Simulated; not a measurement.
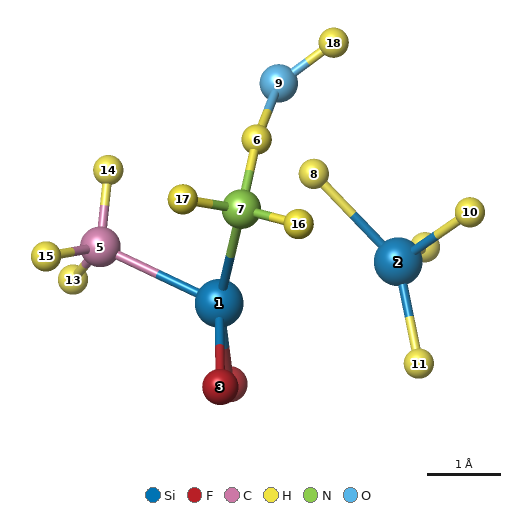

CH11F2NOSi2, before the constrained relaxation. The picture is a ball-and-stick view, seen at a tilt.

The reaction that was planned forms Si1–N7, H6–O9, Si2–H8 and breaks Si1–Si2, H6–N7, H8–O9 (atoms numbered from 1 in input order).

Method: RKS PBE0-D4/def2-SVP.

The input:
```yaml
crystal:
  periodic: [false, false, false]
  atoms:
    - {symbol: Si, position_ang: [-1.051100, 0.146000, -0.331100]}
    - {symbol: Si, position_ang: [1.198300, -0.096100, -1.810400]}
    - {symbol: F, position_ang: [-2.201500, -0.900100, -0.792800]}
    - {symbol: F, position_ang: [-1.413600, 1.152800, -1.581200]}
    - {symbol: C, position_ang: [-1.388000, 1.313100, 1.117000]}
    - {symbol: H, position_ang: [0.671100, -0.773300, 1.169600]}
    - {symbol: N, position_ang: [-0.331100, -1.241800, 0.824100]}
    - {symbol: H, position_ang: [1.294100, 0.310600, -0.170000]}
    - {symbol: O, position_ang: [1.739400, 0.082800, 1.174400]}
    - {symbol: H, position_ang: [2.068400, -1.289100, -1.702100]}
    - {symbol: H, position_ang: [0.292400, -0.470100, -2.897100]}
    - {symbol: H, position_ang: [1.987100, 1.014000, -2.350900]}
    - {symbol: H, position_ang: [-1.687800, 2.290700, 0.759000]}
    - {symbol: H, position_ang: [-0.505100, 1.437100, 1.732900]}
    - {symbol: H, position_ang: [-2.184600, 0.937300, 1.751700]}
    - {symbol: H, position_ang: [-0.151100, -2.124300, 0.357000]}
    - {symbol: H, position_ang: [-0.921600, -1.428300, 1.628200]}
    - {symbol: H, position_ang: [2.584800, -0.361400, 1.121800]}
basis:
  gaussian: {orbitals: def2-SVP}
hamiltonian: {xc: pbe0, dispersion: d4}
relax: {f_tol: 0.04, max_steps: 150, escape_saddle: false, constraints: [{distance: [0, 6]}, {distance: [5, 8]}, {distance: [1, 7]}, {distance: [0, 1]}, {distance: [5, 6]}, {distance: [7, 8]}]}
```

Launched with:
```bash
dft run in.yaml --threads 4 --pin off --events-out ev --progress --plain --max-ram 63488MiB --backend cuda --devices 0, --max-vram 37GiB
```

What does the optimiser find from here?

Answer. The largest move after the best rigid fit is that of H10, 0.55 Å. Largest moves by element: H 0.55 Å, F 0.32 Å, O 0.19 Å, N 0.15 Å, C 0.15 Å, Si 0.04 Å. Some distances before and after: Si1–H8 2.356 → 2.143 Å, Si1–C5 1.890 → 1.849 Å, Si2–H11 1.463 → 1.501 Å, Si2–H12 1.465 → 1.488 Å. Bond angles that change, for instance: H8–Si2–H11 144.7° → 127.8°, F4–Si1–N7 165.9° → 153.9°, H8–Si2–H12 98.3° → 109.8°. Over 9 geometry steps the energy falls by 32.8 kJ/mol. Largest force component left free by the constraints: 0.73 eV/Å at the start, 0.038 eV/Å at the end. The run took about 12 s of wall time on a shared GPU.

History of the run:

```tsv
step	E − E(0), kJ/mol	largest force component, eV/Å
0	0.00	0.7279
1	-23.34	0.4195
2	-27.89	0.5438
3	-29.27	0.2696
4	-30.41	0.2053
5	-31.42	0.1345
6	-32.06	0.0934
7	-32.46	0.0707
8	-32.68	0.0564
9	-32.76	0.0384
```

The structure at the end:

```xyz
18

Si   -1.0439    0.1639   -0.3041
Si    1.2135   -0.0849   -1.7702
F    -2.3817   -0.6947   -0.7006
F    -1.1040    1.1398   -1.6471
C    -1.2434    1.3409    1.1082
H     0.6064   -0.9060    1.1386
N    -0.3846   -1.3454    0.7284
H     1.0899    0.2196   -0.1096
O     1.5599    0.0713    1.2375
H     2.4490   -0.9146   -1.5566
H     0.3171   -0.9399   -2.6186
H     1.5709    1.1696   -2.4863
H    -1.6650    2.2918    0.7544
H    -0.2609    1.5187    1.5711
H    -1.9138    0.9165    1.8732
H    -0.2377   -2.1913    0.1748
H    -1.0583   -1.5758    1.4620
H     2.4866   -0.1798    1.1451
```

The end point in the same view:

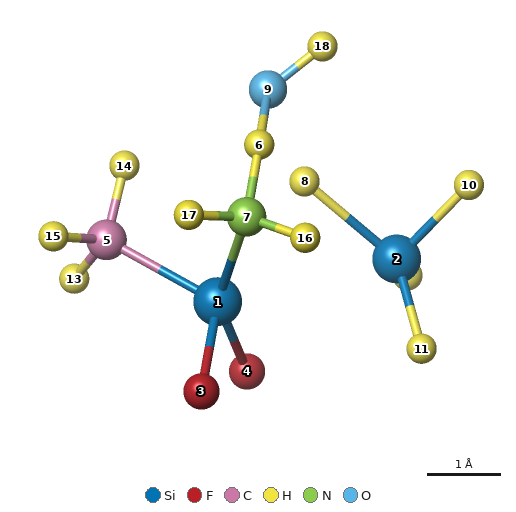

Hardware used: one NVIDIA H100 GPU, with 4 threads of AMD EPYC 7R13. The host and GPU were shared, and the program was a development build.
